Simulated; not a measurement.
# Ionisation potential and electron affinity of Ge5H2 (hydrogen-terminated (110) film, 5 layers)

Wanted: ionisation potential and electron affinity of Ge5H2 (hydrogen-terminated (110) film, 5 layers) from density functionals and G0W0.

Main program and level: unnamed code; density functionals and G0W0, plane waves, PAW, Coulomb interaction cut off across the vacuum.

## (1) Starting point

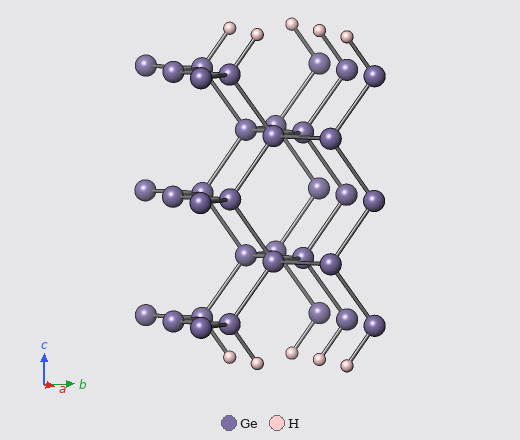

Start, viewed from the side, with the c axis up; germanium purple, hydrogen pink. 2×1×1 cells are drawn. Some periodic images of atoms are drawn too.

The cell holds 14 atoms: 10 Ge and 4 H. Its edges and angles: a = 4.001 Å, b = 5.658 Å, c = 44.200 Å, α = 90.0°, β = 90.0°, γ = 90.0°. It derives from Ge. Vacuum lies along c.

The structure was relaxed with PBEsol (ions only). The runs that relaxed it are not among those shown. The Coulomb interaction is cut off across the vacuum.

## (2) PBEsol, 6×4×1 mesh

Levels along a band path, at the cheap level, show where the edges lie and whether the meshes to come will hold them.

This step: DFT, PBEsol, plane waves, PAW; PAW set soft_1.

input.yaml reads:

```yaml
crystal:
  lattice:
    - [4.000810168, 0.0, 0.0]
    - [0.0, 5.658, 0.0]
    - [0.0, 0.0, 44.2]
  atoms:
    - { symbol: Ge, position: [0.0, 0.0029421802, 0.4100844888] }
    - { symbol: Ge, position: [0.0, 0.7500327669, 0.4547781632] }
    - { symbol: Ge, position: [0.5, 0.4999672331, 0.4547781632] }
    - { symbol: Ge, position: [0.5, 0.2470578198, 0.4100844888] }
    - { symbol: Ge, position: [0.0, -0.0002244837, 0.5] }
    - { symbol: Ge, position: [0.0, 0.7500327669, 0.5452218368] }
    - { symbol: Ge, position: [0.5, 0.4999672331, 0.5452218368] }
    - { symbol: Ge, position: [0.5, 0.2502244837, 0.5] }
    - { symbol: Ge, position: [0.0, 0.0029421802, 0.5899155112] }
    - { symbol: Ge, position: [0.5, 0.2470578198, 0.5899155112] }
    - { symbol: H, position: [0.0, 0.8436833107, 0.381492143] }
    - { symbol: H, position: [0.5, 0.4063166893, 0.381492143] }
    - { symbol: H, position: [0.0, 0.8436833107, 0.618507857] }
    - { symbol: H, position: [0.5, 0.4063166893, 0.618507857] }
  periodic: [true, true, false]
kpoints:
  mp_grid: { grid: [6, 4, 1] }
  band_path:
    path: [[0, 0, 0], [0.5, 0, 0], [0.5, 0.5, 0], [0, 0.5, 0], [0, 0, 0]]
    npoints: 10
hamiltonian:
  xc: pbesol
  pseudopotentials: { kind: paw, paw: { folder: soft_1 }, xc_functional: pbe }
scf:
  occupations: { method: fermi_dirac, width: 0.02 }
  n_extra_bands: 8
output:
  eigenvalues: true
  write_density: true
  write_potential: true
  elf: true
  volumetric_format: npy
```

Command:

```bash
$ dft run input.yaml --threads 3 --pin off --max-ram 92160MiB --backend cuda --events-out ev --progress --plain --runs-dir out --devices 1 --max-vram 13GiB
```

Numbers of over 12 decimals in the logs are rounded to 6 here.

What it wrote:

```text
scf.n_extra_bands = 8 over 72 filled bands (N_el = 144.0): the run solves 80 bands
GPUs: using 1 of 1 available (devices: 1).
Engine: dft, x86_64-unknown-linux-gnu
Pseudopotentials: kind: paw
Pseudopotential: Ge, paw, valence charge 14, recommended cutoff 420 eV (normal), soft_1/Ge.paw
Pseudopotential: H, paw, valence charge 1, recommended cutoff 420 eV (normal), soft_1/H.paw
Functional definition: PBEsol
  exchange = pbesol_x
  correlation = pbesol_c
device memory: the entry about to start is reckoned to put 7.8 GiB on a device that reports 59.8 GiB free (of which the cap on the GPU budget leaves the run 13.0 GiB)
GPU FFT provider: cuFFT
GPU libraries: cuBLAS 13.8.2, cuFFT 12.4.0, cuSOLVER 12.3.4
Crystal: 14 atoms, lattice volume = 1000.537 Å³
Basis set: ecut = 420 eV, 19689 PW (Γ)
Bands: 80, of which v1, the nominal top of the filled ones, is band 72 counted from 1 (71 counted from 0)
Symmetry: 8 space group operations
Space group: Pmma (ITA 51), of the structure as read, at distance tolerance 1.0e-4 Å
k-points: 12 of 24
Non-local potential: Ge, projectors of the file, l = 0: 2, l = 1: 2, l = 2: 3, l = 3: 1
Non-local potential: H, projectors of the file, l = 0: 2, l = 1: 1
PAW form: soft (Blöchl's): semilocal exchange-correlation on the pseudo side does not see the compensation charge
PAW frozen core: Ge, regenerated for the run's functional, and the local potential with it (the file was generated under x = pbe(κ = 0.804, μ = 0.219515), c = pbe(β = 0.066725))
PAW one-centre angular grid: Ge, 590 points (default); XC on 64 Gauss nodes
PAW one-centre angular grid: H, 110 points (default); XC on 64 Gauss nodes
Initial density: superposition of atomic densities (neutral atoms: chi_scale 0, normalization atom)
Initial wavefunctions: pseudopotential atomic-orbital guess
GPU buffer pool allocated for 324000 grid points (all kernels)
GPU transforms: local potential and band sums: pruned to the plane-wave sphere, on 27×40×300
Functional: x = pbesol(κ = 0.804, μ = 0.123457), c = pbesol(β = 0.046)
SCF iter   1: F=—  HF=-42597.656528 eV  |F-HF|=—  |Δ(HF+E_count)|=         —  Δρ=2.37e-2  dr2=4.68e0  ethr=3.10e-3  ⟨swp⟩=9.4  Hψ=4353  notcnv=0
preconditioner: auto → Resta (q_TF=auto, 1.975 Å⁻¹)  ε∞=1.4  [insulator: Δε(μ)=0.777 eV  Ē_g=21.055 eV  σ=0.020 eV  W_gap=1.00  n_scr=134 (ndim 8)  ℏωp=14.1 eV  f_vac=0.709  D(μ)=0.00/eV (n_scr^D=0)  ε∞_Penn≈1.4  vacuum switching on, ρ_ref=3.2e-2 e/Å³]
SCF iter   2: F=—  HF=-42596.665606 eV  |F-HF|=—  |Δ(HF+E_count)|=   9.91e-1  Δρ=1.08e-2  dr2=9.74e-1  ethr=3.10e-3  ⟨swp⟩=2.7  Hψ=1390  notcnv=0  defer=33
SCF iter   3: F=—  HF=-42596.551811 eV  |F-HF|=—  |Δ(HF+E_count)|=   1.14e-1  Δρ=2.44e-3  dr2=6.19e-1  ethr=6.77e-4  ⟨swp⟩=4.0  Hψ=1434  notcnv=0  defer=34
SCF iter   4: F=—  HF=-42596.460313 eV  |F-HF|=—  |Δ(HF+E_count)|=   9.15e-2  Δρ=1.19e-3  dr2=2.12e-2  ethr=4.30e-4  ⟨swp⟩=3.6  Hψ=1504  notcnv=0  defer=34
SCF iter   5: F=—  HF=-42596.459141 eV  |F-HF|=—  |Δ(HF+E_count)|=   1.17e-3  Δρ=4.51e-4  dr2=1.03e-3  ethr=1.47e-5  ⟨swp⟩=3.2  Hψ=1380  notcnv=0  defer=34
SCF iter   6: F=—  HF=-42596.459389 eV  |F-HF|=—  |Δ(HF+E_count)|=   2.49e-4  Δρ=8.44e-5  dr2=6.35e-5  ethr=7.13e-7  ⟨swp⟩=3.4  Hψ=1627  notcnv=0  defer=34
SCF iter   7: F=—  HF=-42596.459651 eV  |F-HF|=—  |Δ(HF+E_count)|=   2.61e-4  Δρ=2.22e-5  dr2=7.44e-6  ethr=4.41e-8  ⟨swp⟩=3.0  Hψ=1970  notcnv=0  defer=34
SCF iter   8: F=—  HF=-42596.459651 eV  |F-HF|=—  |Δ(HF+E_count)|=   6.91e-7  Δρ=8.91e-6  dr2=6.50e-7  ethr=5.17e-9  ⟨swp⟩=3.5  Hψ=2002  notcnv=0  defer=34
SCF iter   9: F=-42596.459652 eV  HF=-42596.459652 eV  |F-HF|=4.28e-8  |Δ(HF+E_count)|=   7.14e-7  Δρ=2.63e-6  dr2=5.59e-8  ethr=6.94e-11  ⟨swp⟩=15.0  Hψ=3914  notcnv=0
SCF 1 converged in 9 iterations: F = -42596.459652 eV  dr2 = 5.59e-8
[...]
device memory: the entry about to start is reckoned to put 6.0 GiB on a device that reports 59.2 GiB free (of which the cap on the GPU budget leaves the run 12.9 GiB)
NSCF: frozen V_eff on 41 k-points
WARN: The output density's exchange-correlation potential varies sharply where the density is thin. Do not read a vacuum level from v_tot or v_xc, or from such a field of the output density. On a cell that repeats whose density bears no net charge and no dipole along the vacuum's axis use v_es (v_loc + v_h of the components); under efield.dipole_correction with no amplitude use v_es + v_field, which holds any externa [...]
SCF converged after 9 iterations
Free energy (F): -42596.459652 eV
Harris-Foulkes:  -42596.459652 eV  (|F-HF|=4.28e-8)
Internal energy: -42596.459652 eV  (E = F + TS)
E sigma→0 (E₀):  -42596.459652 eV
Fermi energy:    -3.936472 eV
--- Per-component energies (eV) ---
  E_band       = -3309.364807
  E_kinetic    = 979.294875
  E_local      = -658699.760415  (includes V_loc(G=0)·N_el)
  E_nonlocal   = 2201.589491
  E_hartree    = 327916.672362
  E_xc         = -742.913088
  E_vxc        = -693.309300  (∫ρ·V_xc dr)
  E_paw        = -19732.274642  (= ΣΔE_a)
  E_vpaw       = -2930.537882  (= ΣTr[D̂ρ^β])
  E_aug_tail   = -0.003409  (compensation charges beyond the density's cutoff)
  E_ewald      = 305471.755797
  E_core_change = 9.179378  (= ΣΔE_core)
  E_smearing   = -0.000000  (= −TS)
  E_closure    = -0.000000  (closes the sum)
  Σ components = -42596.459652   (vs F -42596.459652, Δ=0.00e0)
--- Band table (eV; the first three rows and the last of 12) ---
  k-point 0: bands = [... 68 lower, -5.3086, -4.9460, -4.8243, -4.2758, -3.2608, -3.1014, -2.7575, -2.5023, ... 4 higher]
  k-point 1: bands = [... 68 lower, -5.5051, -5.2932, -5.1145, -4.9793, -3.2161, -3.1592, -2.9755, -2.6297, ... 4 higher]
  k-point 2: bands = [... 68 lower, -5.7719, -5.6899, -5.6898, -5.5534, -3.5971, -3.2780, -2.7285, -2.7016, ... 4 higher]
  k-point 11: bands = [... 68 lower, -6.3626, -6.3626, -5.9448, -5.9448, -2.9816, -2.9816, -1.2926, -1.2926, ... 4 higher]
```

It took 14 s on 1 × NVIDIA H100 80GB HBM3 (shared by 6 runs) with 3 threads of AMD EPYC 7R13 (Zen 3), shared host; peak memory 1.4 GiB.

The column dr2 measures how far the density is from self-consistency, as an energy; F and HF (Harris–Foulkes) agree once it is small.

This step gave:

```
filled bands                    : 72
gap                             : 0.6787 eV
valence top at                  : Γ
conduction bottom at            : Y
least direct gap                : 1.015 eV
cell height                     : 44.2 Å
thickness between outer atoms   : 10.48 Å
ionisation potential (top face) : 4.276 eV
electron affinity (top face)    : 3.597 eV
```

The gap is indirect, with the least direct gap 0.34 eV higher.

The planar mean of the electrostatic potential energy oscillates, so the rows of the table below give means over windows of 1.92 Å about each position, cut where the curve ends. Its maxima inside the range that stand out by 2 % of the span (Å: eV): -2.9: -4.78, -1.0: -4.61, 1.0: -4.61, 2.9: -4.78. Its minima: -4.0: -8.82, -2.1: -8.90, 0.0: -8.90, 2.1: -8.90, 4.0: -8.82.

The planar mean of the electrostatic potential energy by height above the sheet's middle; means over each step:

```
height above the sheet's middle (Å)  planar mean of the electrostatic potential energy (eV)
                              -9.35                                                 -5.6e-5
                              -7.43                                                 -0.0155
                              -5.51                                                   -2.23
                              -3.59                                                   -7.18
                              -1.67                                                   -7.23
                               0.25                                                   -7.24
                               2.17                                                   -7.31
                               4.09                                                   -6.99
                               6.01                                                   -1.01
                               7.93                                                -0.00332
                               9.85                                                 -2.3e-5
```

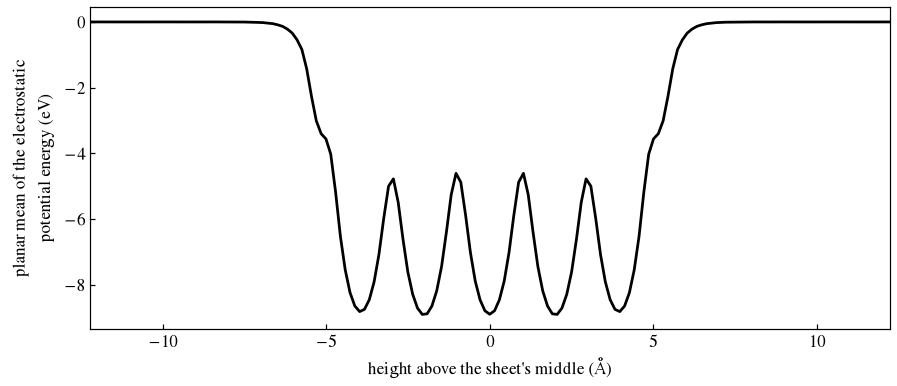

Planar mean of the electrostatic potential energy, plotted against height above the sheet's middle.

## (3) HSE06, 6×4×1 mesh

HSE06 mixes in a quarter of exact exchange at short range. Exchange couples all pairs of k points, which makes a full band path dear, so levels are read on the mesh and at chosen points.

This step: DFT, HSE06, plane waves, PAW; PAW set soft_1.

input.yaml: that of step 2 with these lines changed.

```diff
@@ -24,9 +24,9 @@
   band_path:
-    path: [[0, 0, 0], [0.5, 0, 0], [0.5, 0.5, 0], [0, 0.5, 0], [0, 0, 0]]
-    npoints: 10
+    path: [[0.0, 0.0, 0.0], [0.5, 0.0, 0.0], [0.5, 0.5, 0.0], [0.0, 0.5, 0.0]]
+    npoints: 1
 hamiltonian:
-  xc: pbesol
-  pseudopotentials: { kind: paw, paw: { folder: soft_1 }, xc_functional: pbe }
+  xc: hse06
+  pseudopotentials: { kind: paw, paw: { folder: soft_1 } }
 scf:
-  occupations: { method: fermi_dirac, width: 0.02 }
+  occupations: { method: fixed }
   n_extra_bands: 8
@@ -34,5 +34 @@
   eigenvalues: true
-  write_density: true
-  write_potential: true
-  elf: true
-  volumetric_format: npy
```

What it wrote:

```text
[...]
GPUs: using 1 of 1 available (devices: 1).
[...]
davidson cushion auto → on  (no smearing: the cushion is to keep the highest requested band from converging to the state above it; pin scf.eigensolver.cushion to override)
[...]
GPU FFT provider: cuFFT
GPU libraries: cuBLAS 13.8.2, cuFFT 12.4.0, cuSOLVER 12.3.4
Crystal: 14 atoms, lattice volume = 1000.537 Å³
Basis set: ecut = 420 eV, 19689 PW (Γ)
Bands: 80, of which v1, the nominal top of the filled ones, is band 72 counted from 1 (71 counted from 0)
[... 1 set-up line left out ...]
[...]
k-points: 12 of 24
[...]
GPU buffer pool allocated for 324000 grid points (all kernels)
[...]
iter 1 solved again at ethr=3.22e-3 eV; its pass at ethr=1.00e-1 eV (dr2=4.64e0 eV) is discarded
[...]
NSCF: frozen V_eff on 4 k-points
hybrid SCF converged: 2 outer / 10 inner (+7 warm-up), last move |dexx| = 5.37e-6 eV, tail = 2.01e-7 eV
Stability not checked: this state was not tested for a lower state beside it, because the functional holds exact exchange (a hybrid, or Hartree-Fock), whose exchange loop this test does not read (fock_operator; see scf.lower_state_search)
Free energy (F): -43021.384797 eV
Frozen-core exchange: fock
[...]
Internal energy: -43021.384797 eV  (E = F + TS)
E sigma→0 (E₀):  -43021.384797 eV
Fermi energy:    -4.623880 eV
[...]
--- Band table (eV; the first three rows and the last of 12) ---
  k-point 0: bands = [... 68 lower, -5.7664, -5.3196, -5.2129, -4.6239, -2.9818, -2.6118, -2.4296, -2.1858, ... 4 higher]
  k-point 1: bands = [... 68 lower, -5.9191, -5.7104, -5.5263, -5.3643, -2.8751, -2.8175, -2.6143, -2.2905, ... 4 higher]
  k-point 2: bands = [... 68 lower, -6.2419, -6.1513, -6.1508, -6.0105, -3.2213, -2.9536, -2.4029, -2.3770, ... 4 higher]
  k-point 11: bands = [... 68 lower, -6.8979, -6.8979, -6.4227, -6.4227, -2.5998, -2.5998, -0.8165, -0.8165, ... 4 higher]
  the weakly bound empty levels are not read free of the cell's end (exact_exchange)
```

Run time: 2 min. Hardware: 1 × NVIDIA H100 80GB HBM3 (shared by 6 runs) with 3 threads; peak memory 2.8 GiB.

Numbers from this step:

| Item | Value |
| --- | --- |
| gap | 1.403 eV |
| valence top at | Γ |
| conduction bottom at | Y |
| least direct gap | 1.642 eV |
| cell height | 44.2 Å |
| thickness between outer atoms | 10.48 Å |
| ionisation potential (top face) | 4.624 eV |
| electron affinity (top face) | 3.221 eV |
| exact-exchange fraction | 0.25 |

The gap stands +0.72 eV against PBEsol.

## (4) G0W0@PBEsol, 668 bands, 4×4×1 mesh

G0W0 replaces the xc potential by the self-energy, built once from these orbitals. Only a window of levels is corrected, while the sums run over the empty bands that the input names. This step takes PAW set soft_1 files.

This step: G0W0 on PBEsol, plane waves, PAW; PAW set soft_1.

input.yaml: that of step 3 with these lines changed.

```diff
@@ -22,13 +22,13 @@
 kpoints:
-  mp_grid: { grid: [6, 4, 1] }
-  band_path:
-    path: [[0.0, 0.0, 0.0], [0.5, 0.0, 0.0], [0.5, 0.5, 0.0], [0.0, 0.5, 0.0]]
-    npoints: 1
+  mp_grid: { grid: [4, 4, 1] }
 hamiltonian:
-  xc: hse06
-  pseudopotentials: { kind: paw, paw: { folder: soft_1 } }
+  xc: pbesol
+  pseudopotentials: { kind: paw, paw: { folder: soft_1 }, xc_functional: pbe }
 scf:
   occupations: { method: fixed }
-  n_extra_bands: 8
-output:
-  eigenvalues: true
+gw:
+  n_empty_bands: 596
+  ecut_chi: 41
+  qp_bands: [v4, c4]
+  qp_kpoints: band_edges
+  screening: { model: contour_deformation }
```

What it wrote:

```text
GPUs: using 1 of 1 available (devices: 1).
[...]
GPU FFT provider: cuFFT
GPU libraries: cuBLAS 13.8.2, cuFFT 12.4.0, cuSOLVER 12.3.4
Crystal: 14 atoms, lattice volume = 1000.537 Å³
Basis set: ecut = 420 eV, 19689 PW (Γ)
Bands: 87, of which v1, the nominal top of the filled ones, is band 72 counted from 1 (71 counted from 0)
[... 1 set-up line left out ...]
[...]
k-points: 9 of 16
[...]
8    72     -5.9303   -14.8913     1.5402   -13.2699  0.7332    -6.0117    -6.0116  root
     8    73     -2.9665    -9.6599    -3.1932   -13.5332  0.7470    -2.2641    -2.2864  root ?
     8    74     -2.9665    -9.6599    -3.1932   -13.5332  0.7470    -2.2641    -2.2864  root ?
     8    75     -1.2791    -8.6362    -3.8579   -13.2222  0.7325    -0.5216    -0.5509  root
     8    76     -1.2791    -8.6362    -3.8579   -13.2222  0.7325    -0.5216    -0.5509  root
[key lines of the parts left out:]
SCF converged after 9 iterations
Free energy (F): -42596.278973 eV
Fermi energy:    -4.257452 eV
```

Elapsed: 80 s, on 1 × NVIDIA H100 80GB HBM3 (shared by 6 runs) with 3 threads; peak memory 3.9 GiB.

This step gave:

```yaml
bands_summed: 668
plane_waves_in_the_screening_matrix: 555
g0w0_gap_on_the_mesh: 1.357 eV
k_of_the_valence_top: 0, 0, 0
k_of_the_conduction_bottom: 0, -0.5, 0
starting_gap_on_the_mesh: 0.6707 eV
least_direct_g0w0_gap_on_the_computed_points: 1.413 eV
```

The gap on the mesh goes from 0.67 eV to 1.36 eV, a correction of +0.69 eV. Between the two edge states, bare exchange in place of the xc potential would open the gap by 4.99 eV, and correlation takes back 4.30 eV.

## (5) G0W0@PBEsol, 1547 bands, 4×4×1 mesh

Another rung: the empty bands reach about as high as the screening cutoff, so the two stay in balance.

input.yaml: that of step 4 with these lines changed.

```diff
@@ -28,5 +28,6 @@
   occupations: { method: fixed }
+  convergence: { dr2_threshold: 1.0e-10 }
 gw:
-  n_empty_bands: 596
-  ecut_chi: 41
+  n_empty_bands: 1475
+  ecut_chi: 75.0
   qp_bands: [v4, c4]
```

What it wrote:

```text
GPUs: using 1 of 1 available (devices: 1).
[...]
GPU FFT provider: cuFFT
GPU libraries: cuBLAS 13.8.2, cuFFT 12.4.0, cuSOLVER 12.3.4
Crystal: 14 atoms, lattice volume = 1000.537 Å³
Basis set: ecut = 420 eV, 19689 PW (Γ)
Bands: 87, of which v1, the nominal top of the filled ones, is band 72 counted from 1 (71 counted from 0)
[... 1 set-up line left out ...]
[...]
k-points: 9 of 16
[...]
0    76     -2.4913    -6.4132    -3.5410   -10.1782  0.7530    -2.2655    -2.2674  root
[...]
8    73     -2.9665    -9.6599    -3.4444   -13.5332  0.7444    -2.5307    -2.5377  root
     8    74     -2.9665    -9.6599    -3.4444   -13.5332  0.7444    -2.5307    -2.5377  root
     8    75     -1.2790    -8.6362    -4.1004   -13.2222  0.7305    -0.7827    -0.7934  root
     8    76     -1.2790    -8.6362    -4.1004   -13.2222  0.7305    -0.7827    -0.7934  root
[key lines of the parts left out:]
SCF converged after 12 iterations
Free energy (F): -42596.278973 eV
Fermi energy:    -4.257446 eV
```

The job ended after 1.9 min (1 × NVIDIA H100 80GB HBM3 (shared by 6 runs) with 3 threads; peak memory 9.3 GiB).

This step gave:

```
bands summed                                 : 1547
plane waves in the screening matrix          : 1437
G0W0 gap on the mesh                         : 1.462 eV
k of the valence top                         : 0, 0, 0
k of the conduction bottom                   : 0, -0.5, 0
starting gap on the mesh                     : 0.6707 eV
least direct G0W0 gap on the computed points : 1.605 eV
```

Against the run with 4×4×1 mesh, 596 empty bands, screening to 41 eV, PAW set soft_1 files, the gap moves by +0.11 eV.

## (6) Edges on one scale

Energies in eV below the vacuum level of the top face. Times are wall times on 1 × NVIDIA H100 80GB HBM3 (shared by 6 runs) with 3 threads of AMD EPYC 7R13 (Zen 3), shared host, good to a factor of about two.

```
                  level   mesh  ionisation potential  electron affinity  difference     time
                 PBEsol  6×4×1                  4.28               3.60        0.68     14 s
                  HSE06  6×4×1                  4.62               3.22        1.40    2 min
 G0W0@PBEsol, 668 bands  4×4×1                  4.24               2.88        1.36     80 s
G0W0@PBEsol, 1547 bands  4×4×1                  4.59               3.13        1.46  1.9 min
```

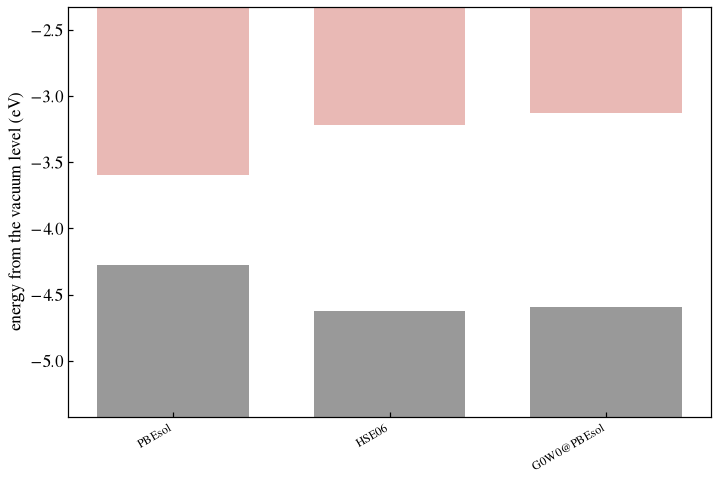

Valence (lower) and conduction (upper) bands against the vacuum level.

## (7) Results

```json
{"PBEsol": "IP 4.28 eV, EA 3.60 eV", "HSE06": "IP 4.62 eV, EA 3.22 eV", "G0W0@PBEsol, 1547 bands (short of the band limit)": "IP 4.59 eV, EA 3.13 eV", "estimated G0W0 limit": "IP 4.86 eV, EA 3.32 eV", "known limits": "not at the basis limit; coarse mesh for a sheet; no spin-orbit coupling"}
```

From 668 to 1547 bands the ionisation potential grows by +0.35 eV while the gap changes by +0.11 eV. A line in one over the bands estimates limits of 4.86 eV and 3.32 eV. Against PBEsol, G0W0 at that limit moves the valence edge by −0.58 eV and the conduction edge by +0.28 eV. Absolute G0W0 levels, the valence edge above all, usually converge more slowly with bands than the gap, and all values hold for this one mesh. In a film the band edges may be surface states, so its gap need not approach the bulk's. At these cutoffs the gaps of films stand short of the band limit, often by tenths of an eV, while the trend with thickness is less touched. The mesh in the plane is coarse for a sheet; gap and any exciton binding can still move on denser ones. The many-body steps are scalar-relativistic: spin-orbit coupling is not in them.

[Paths, hosts, dates, memory and timing lines, banners, echoed tables and standing remarks are left out of the program output.]

[Logs are printed without paths, hosts, clocks, repeated set-up lines and the standing remarks that a program may print on its own settings, such as how far it seeks lower states.]

[Runs of the session that timed out or met a known fault of the program may be left out.]

[Cells called generated may have been cut or substituted from an entry of the Crystallography Open Database or the Materials Project.]

[Hosts, paths, dates, database ids (printed as entryN), source tags and the programs' standing remarks are cut or masked in the printed files.]
